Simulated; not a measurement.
## Geometry relaxation of CH3ClF2Si

System: CH3ClF2Si, SMILES C[Si](F)(F)Cl.
Method: B3LYP/def2-SVP, RKS.

The geometry comes from this level: PBE0-D4/def2-TZVP. Figures and captions count atoms from 1; the log counts them from 0 in places.

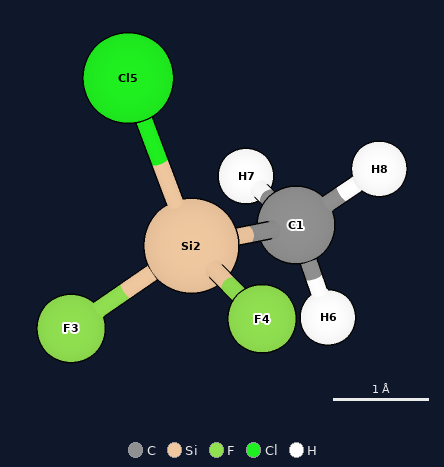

Figure 1. The starting structure (ball-and-stick view, seen at a tilt; atoms are numbered from 1 in the order of the input). Bond lengths as drawn: Cl–Si 2.03 Å, C–H 1.09 Å, C–Si 1.83 Å and F–Si 1.58 Å.

## Input
```yaml
crystal:
  periodic: [false, false, false]
  atoms:
    - {symbol: C, position_ang: [-0.808500, -0.299000, 0.512200]}
    - {symbol: Si, position_ang: [0.690600, 0.151400, -0.439200]}
    - {symbol: F, position_ang: [1.987000, -0.472300, 0.219100]}
    - {symbol: F, position_ang: [0.616200, -0.415600, -1.914200]}
    - {symbol: Cl, position_ang: [0.963100, 2.158500, -0.560900]}
    - {symbol: H, position_ang: [-0.917100, -1.385400, 0.549800]}
    - {symbol: H, position_ang: [-0.740200, 0.080400, 1.533400]}
    - {symbol: H, position_ang: [-1.698800, 0.124800, 0.044100]}
basis:
  gaussian: {orbitals: def2-SVP}
hamiltonian: {xc: {name: B3LYP}}
relax: {}
```

Machine: 1 thread of Arm Neoverse V2, 24 GiB of memory available, shared host.

Run as:
```bash
dft run molecule.yaml --threads 1 --pin off --max-ram 3480MiB --events-out events.jsonl --progress --plain --runs-dir runs
```

## What the program printed
```
The last accepted step is kept in runs//last_step.txt (removed where the run ends without a failure and the disk answers)
Functional definition: B3LYP
  name "B3LYP"
  parameter a0 = 0.2
  parameter ax = 0.72
  parameter ac = 0.81
  exchange = (1 - a0 - ax)*slater_x + ax*b88_x + a0*exact_x
  correlation = (1 - ac)*vwn_rpa_c + ac*lyp_c
940 factors; integrals over basis functions are off by at most 3.8e-4 eV
mean field evaluation 1: about -26907.7955 eV, gradient 5.9e1 eV
mean field evaluation 2: about -26903.9441 eV, gradient 7.4e1 eV
mean field evaluation 4: about -26914.4744 eV, gradient 2.1e0 eV
mean field evaluation 8: about -26914.4927 eV, gradient 6.8e-2 eV
mean field -26914.49271731 eV, -989.0893640628 hartree, gradient 2.0e-5 eV, S^2 0.000000; 0 other end points of the search recorded, 0 dependent functions left out
the calculation of the forces begins
reference -26914.49293629 eV, -989.0893721100 hartree; 29, 29 occupied and 64, 64 virtual orbitals, 940 factors
relax step   1: F+E_penalty+E_count = -26914.49271731 eV  Δ(F+E_penalty+E_count) = +0.000e0 eV  max|allowed force component| = 1.167e0 eV/Å  Δτ_max = 0.0000 Å  (25 SCF iters, accepted)
these checks for a lower state are left out or cut short: starts, cluster_reference, orbital_swaps, neighbouring_geometries, increment
940 factors; integrals over basis functions are off by at most 3.9e-4 eV
mean field evaluation 16: about -26914.5160 eV, gradient 2.0e0 eV
mean field -26914.53153728 eV, -989.0907906703 hartree, gradient 6.3e-5 eV, S^2 0.000000; 0 other end points of the search recorded, 0 dependent functions left out
the calculation of the forces begins
reference -26914.53175750 eV, -989.0907987632 hartree; 29, 29 occupied and 64, 64 virtual orbitals, 940 factors
relax step   2: F+E_penalty+E_count = -26914.53153728 eV  Δ(F+E_penalty+E_count) = -3.882e-2 eV  max|allowed force component| = 6.236e-1 eV/Å  Δτ_max = 0.0301 Å  (25 SCF iters, accepted)
these checks for a lower state are left out or cut short: starts, cluster_reference, orbital_swaps, neighbouring_geometries, increment
940 factors; integrals over basis functions are off by at most 4.0e-4 eV
mean field -26914.54366223 eV, -989.0912362542 hartree, gradient 6.8e-5 eV, S^2 0.000000; 0 other end points of the search recorded, 0 dependent functions left out
the calculation of the forces begins
reference -26914.54388275 eV, -989.0912443578 hartree; 29, 29 occupied and 64, 64 virtual orbitals, 940 factors
relax step   3: F+E_penalty+E_count = -26914.54366223 eV  Δ(F+E_penalty+E_count) = -1.212e-2 eV  max|allowed force component| = 1.411e-1 eV/Å  Δτ_max = 0.0166 Å  (25 SCF iters, accepted)
these checks for a lower state are left out or cut short: starts, cluster_reference, orbital_swaps, neighbouring_geometries, increment
940 factors; integrals over basis functions are off by at most 4.0e-4 eV
mean field -26914.54330193 eV, -989.0912230134 hartree, gradient 6.9e-5 eV, S^2 0.000000; 0 other end points of the search recorded, 0 dependent functions left out
the calculation of the forces begins
reference -26914.54352246 eV, -989.0912311175 hartree; 29, 29 occupied and 64, 64 virtual orbitals, 940 factors
relax step   4: F+E_penalty+E_count = -26914.54330193 eV  Δ(F+E_penalty+E_count) = +3.603e-4 eV  max|allowed force component| = 1.484e-1 eV/Å  Δτ_max = 0.0100 Å  (25 SCF iters, rejected (line search))
these checks for a lower state are left out or cut short: starts, cluster_reference, orbital_swaps, neighbouring_geometries, increment
940 factors; integrals over basis functions are off by at most 4.0e-4 eV
mean field evaluation 32: about -26914.5437 eV, gradient 3.9e-1 eV
mean field -26914.54401458 eV, -989.0912492028 hartree, gradient 8.5e-6 eV, S^2 0.000000; 0 other end points of the search recorded, 0 dependent functions left out
the calculation of the forces begins
reference -26914.54423507 eV, -989.0912573056 hartree; 29, 29 occupied and 64, 64 virtual orbitals, 940 factors
relax step   5: F+E_penalty+E_count = -26914.54401458 eV  Δ(F+E_penalty+E_count) = -3.523e-4 eV  max|allowed force component| = 3.565e-3 eV/Å  Δτ_max = 0.0040 Å  (23 SCF iters, accepted)
```

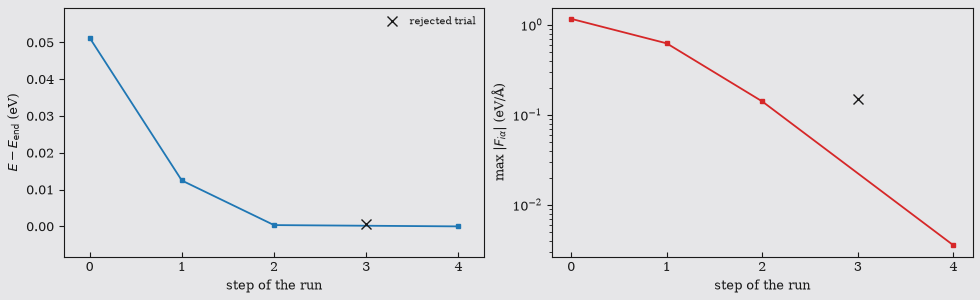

Figure 2. Progress of the relaxation, step by step (the first geometry is step 0 here and step 1 in the log).

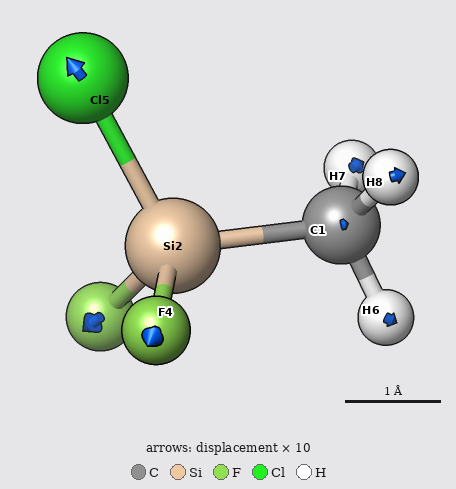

Figure 3. The starting structure with the displacements as blue arrows, magnified 10 times (ball-and-stick view, seen at a tilt). The two geometries are laid on each other by the best rigid fit. The energy falls by 0.051 eV in 4 geometry steps. Largest force component: 1.2 eV/Å at the start, 0.0036 eV/Å at the end. The line search rejected the trial step at point 3 (counted from 0) and went back. The largest moves after the best rigid fit, 0.031 Å, are those of F3 and F4. Largest moves by element: F 0.031 Å, Cl 0.029 Å, H 0.018 Å, C 0.009 Å, Si 0.006 Å. Distances before and after: Si2–F3 1.582 → 1.613 Å, Si2–Cl5 2.029 → 2.053 Å, C1–Si2 1.832 → 1.845 Å, C1–H6 1.092 → 1.102 Å. (Atoms are counted from 1 in the order of the input.)

```
940 factors; integrals over basis functions are off by at most 4.0e-4 eV
mean field -26914.54401458 eV, -989.0912492028 hartree, gradient 8.5e-6 eV, S^2 0.000000; 1 other end points of the search recorded, 0 dependent functions left out
the calculation of the forces begins
reference -26914.54423507 eV, -989.0912573056 hartree; 29, 29 occupied and 64, 64 virtual orbitals, 940 factors
Total energy: -26914.54423507 eV, -989.0912573056 hartree
Atom 0 at    -0.815904    -0.300400     0.516966 Å, force     0.001704    -0.000698    -0.001118 eV/Å
Atom 1 at     0.693458     0.156357    -0.440866 Å, force    -0.002358     0.003565     0.001681 eV/Å
Atom 2 at     2.015336    -0.483542     0.226767 Å, force     0.001505    -0.000340     0.002837 eV/Å
Atom 3 at     0.620152    -0.425014    -1.943927 Å, force    -0.002047    -0.000147    -0.002669 eV/Å
Atom 4 at     0.971326     2.186280    -0.564744 Å, force     0.000793    -0.002019    -0.000465 eV/Å
Atom 5 at    -0.925190    -1.395932     0.555728 Å, force     0.000010     0.000618     0.000138 eV/Å
Atom 6 at    -0.750617     0.080914     1.547679 Å, force    -0.000038    -0.000395    -0.000513 eV/Å
Atom 7 at    -1.716261     0.124138     0.046698 Å, force     0.000431    -0.000584     0.000108 eV/Å
Dipole moment:    -0.415791    -0.062956     0.265552 e Å
```

## Trajectory as extended XYZ (Å, eV, eV/Å), 5 frames, from step=1 to step=5
```
8
Properties=species:S:1:pos:R:3:forces:R:3 step=1 energy=-26914.49272
C    -0.8085   -0.2990    0.5122    0.0706   0.0139  -0.0435
Si    0.6906    0.1514   -0.4392   -0.7477   0.4981   0.4983
F     1.9870   -0.4723    0.2191    1.0183  -0.5053   0.5265
F     0.6162   -0.4156   -1.9142   -0.0679  -0.4617  -1.1675
Cl    0.9631    2.1585   -0.5609    0.0666   0.5534  -0.0280
H    -0.9171   -1.3854    0.5498   -0.0544  -0.3124   0.0256
H    -0.7402    0.0804    1.5334   -0.0055   0.1007   0.3070
H    -1.6988    0.1248    0.0441   -0.2801   0.1133  -0.1184
8
Properties=species:S:1:pos:R:3:forces:R:3 step=2 energy=-26914.53154
C    -0.8114   -0.3009    0.5140   -0.0242   0.0059   0.0162
Si    0.6945    0.1508   -0.4417   -0.4161   0.5805   0.2854
F     2.0003   -0.4811    0.2229    0.5491  -0.2492   0.2712
F     0.6180   -0.4237   -1.9283   -0.0246  -0.2262  -0.6236
Cl    0.9698    2.1877   -0.5643   -0.0070  -0.0882   0.0023
H    -0.9237   -1.3937    0.5540   -0.0065  -0.0833   0.0018
H    -0.7459    0.0797    1.5423    0.0012   0.0287   0.0800
H    -1.7094    0.1240    0.0454   -0.0719   0.0318  -0.0333
8
Properties=species:S:1:pos:R:3:forces:R:3 step=3 energy=-26914.54366
C    -0.8155   -0.3002    0.5167   -0.0172  -0.0279   0.0103
Si    0.6943    0.1525   -0.4415   -0.0474   0.1411   0.0346
F     2.0162   -0.4811    0.2272    0.0490  -0.0450   0.0214
F     0.6204   -0.4230   -1.9447   -0.0003  -0.0430  -0.0555
Cl    0.9710    2.1850   -0.5649   -0.0045  -0.0308   0.0022
H    -0.9268   -1.3959    0.5563   -0.0016   0.0081   0.0014
H    -0.7508    0.0808    1.5478    0.0087  -0.0011  -0.0107
H    -1.7164    0.1248    0.0473    0.0133  -0.0015  -0.0037
8
Properties=species:S:1:pos:R:3:forces:R:3 step=4 energy=-26914.54330 accepted=F
C    -0.8171   -0.3010    0.5177    0.0483   0.0563  -0.0295
Si    0.6934    0.1624   -0.4407   -0.0313  -0.1484   0.0161
F     2.0135   -0.4871    0.2223    0.0061   0.0381   0.0261
F     0.6231   -0.4285   -1.9407   -0.0203   0.0393  -0.0150
Cl    0.9723    2.1896   -0.5650    0.0059   0.0242  -0.0031
H    -0.9244   -1.3965    0.5556    0.0076  -0.0033  -0.0049
H    -0.7513    0.0806    1.5483   -0.0102  -0.0030   0.0020
H    -1.7172    0.1233    0.0467   -0.0062  -0.0033   0.0083
8
Properties=species:S:1:pos:R:3:forces:R:3 step=5 energy=-26914.54401
C    -0.8159   -0.3004    0.5170    0.0017  -0.0007  -0.0011
Si    0.6935    0.1564   -0.4409   -0.0024   0.0036   0.0017
F     2.0153   -0.4835    0.2268    0.0015  -0.0003   0.0028
F     0.6202   -0.4250   -1.9439   -0.0020  -0.0001  -0.0027
Cl    0.9713    2.1863   -0.5647    0.0008  -0.0020  -0.0005
H    -0.9252   -1.3959    0.5557    0.0000   0.0006   0.0001
H    -0.7506    0.0809    1.5477    0.0000  -0.0004  -0.0005
H    -1.7163    0.1241    0.0467    0.0004  -0.0006   0.0001
```

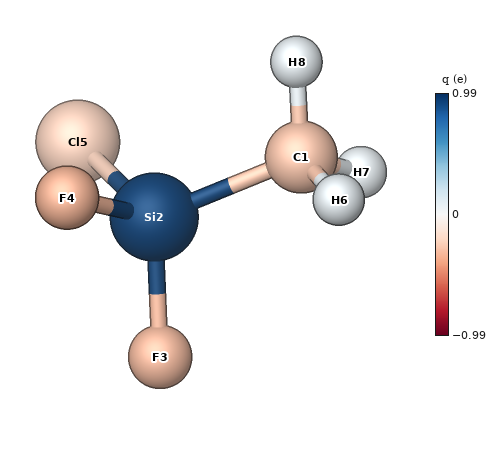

Figure 4. Mulliken charges, as the colour of each atom (ball-and-stick view, seen at a tilt; atoms are numbered from 1 in the order of the input). By element: C −0.27, Si +0.94, F −0.32, Cl −0.24 and H +0.07 e.

## Summary

| quantity | value |
| --- | --- |
| outcome | converged |
| total energy | −989.091257 hartree |
| basis functions | 93 |
| largest force | 0.005 eV/Å |
| SCF solution under orbital rotations | stable |
| dipole moment | 2.39 D |
| wall time | 20 s |
| peak memory | 0.19 GiB |
